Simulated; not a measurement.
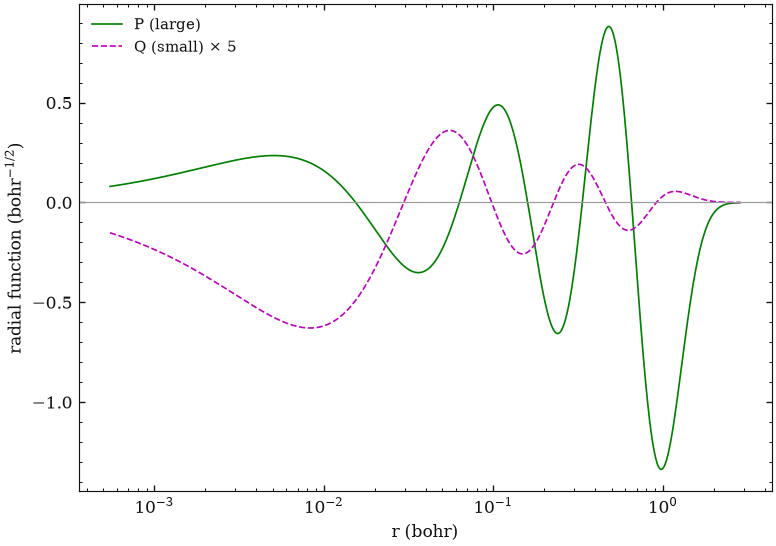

System: the uranium ion U³²⁺, configuration [Xe] 4f4 6s2 (4f5/2: 4). Method: Dirac Kohn-Sham, PBE, spin-unpolarised, spherical densities, finite nucleus; computed with the in-house radial solver.

The plot shows the large and small radial components of the 6s1/2 spinor.

Q: Read the plot.

Answer: The spinor has κ = −1: the large component has l = 0 and 5 radial nodes (r = 0.0154, 0.0629, 0.159, 0.335 and 0.654 bohr), the small one has l = 1. The small component carries 0.095 % of the norm; ⟨r⟩ = 0.944 bohr and the eigenvalue is −715.6 eV.

Run time: the run behind this needed 0.13 s of wall time on one thread (processor not recorded).
